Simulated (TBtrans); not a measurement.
# What passes: C₈ chain between two In chains

The transmission of a C₈ chain between two In chains, at zero bias (PBE in SIESTA and TBtrans, DZP basis). The grey steps count the channels that the perfect lead has open at each energy, the most that could pass. Spin–orbit coupling is left out. Both spins are treated alike.

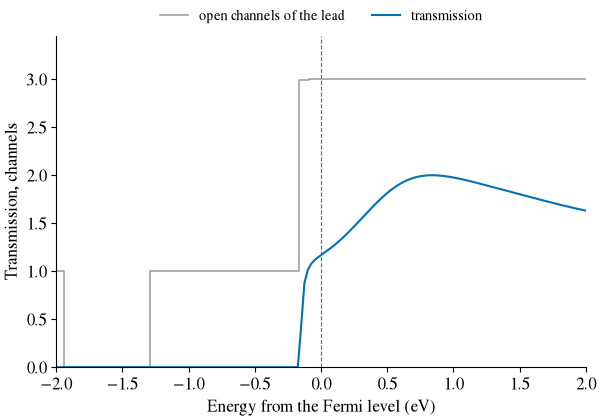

At the Fermi level the lead offers three channels for each spin, of which 1.17 get through. That makes a conductance of 1.17 G₀ (G₀ = 2e²/h). The leads are straight, evenly spaced chains, which a free chain of such atoms needn't be.

Values given without a source come from calculations.

Cost of the run (TBtrans, transmission, PBE, In5C4, 18 atoms, k-mesh 1×1×2, basis DZP, transverse mesh 1×1): 1.6 s of wall time on 4 MPI ranks of Arm Neoverse V1, shared host. The earlier runs whose files it reads are not counted.
